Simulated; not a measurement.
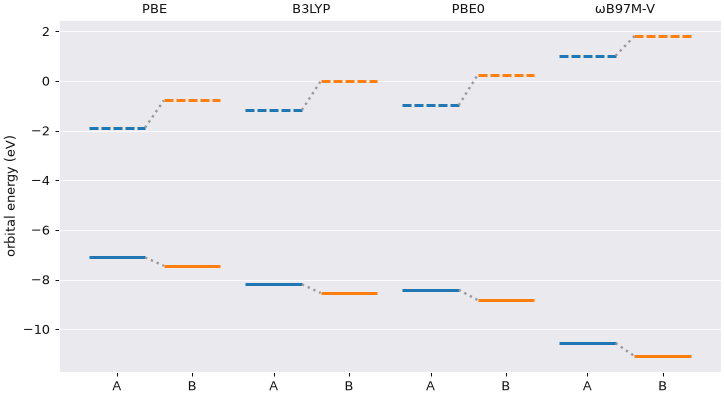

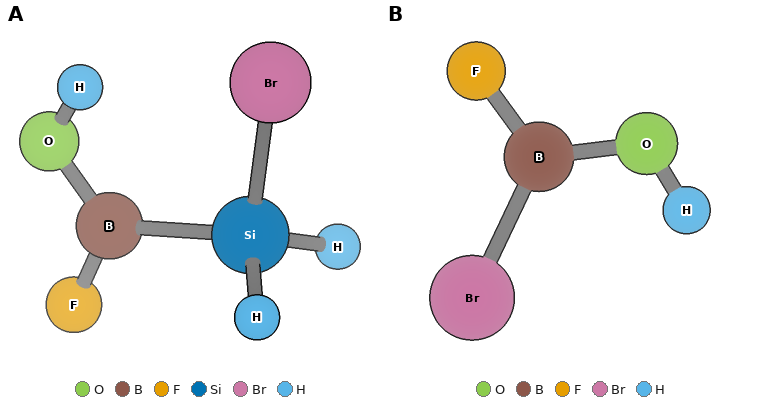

One change: A, BSiH₃OBrF (SMILES OB(F)[SiH2]Br), becomes B, BHOBrF (SMILES OB(F)Br). SiH₂Br (bound through Si) on B is replaced by Br. HOMO (solid) and LUMO (dashed) computed in def2-TZVPP at PBE0-D4/def2-TZVP geometries, both minima by their frequencies, gas phase. Empty levels above zero depend strongly on the basis.

> What does the change do to HOMO and LUMO?

PBE: the HOMO falls by 0.33 eV, the LUMO rises by 1.10 eV, and the separation goes from 5.23 to 6.66 eV. B3LYP: the HOMO falls by 0.35 eV, the LUMO rises by 1.17 eV, and the separation goes from 7.02 to 8.54 eV. PBE0: the HOMO falls by 0.41 eV, the LUMO rises by 1.22 eV, and the separation goes from 7.44 to 9.06 eV. ωB97M-V: the HOMO falls by 0.52 eV, the LUMO rises by 0.80 eV, and the separation goes from 11.57 to 12.89 eV.

> Do the functionals agree on the effect?

They agree on the direction for both levels; the HOMO shift lies between −0.52 and −0.33 eV and the LUMO shift between 0.80 and 1.22 eV, while the separations themselves differ by up to 6.3 eV between functionals.

Note: one conformer of each flexible molecule.
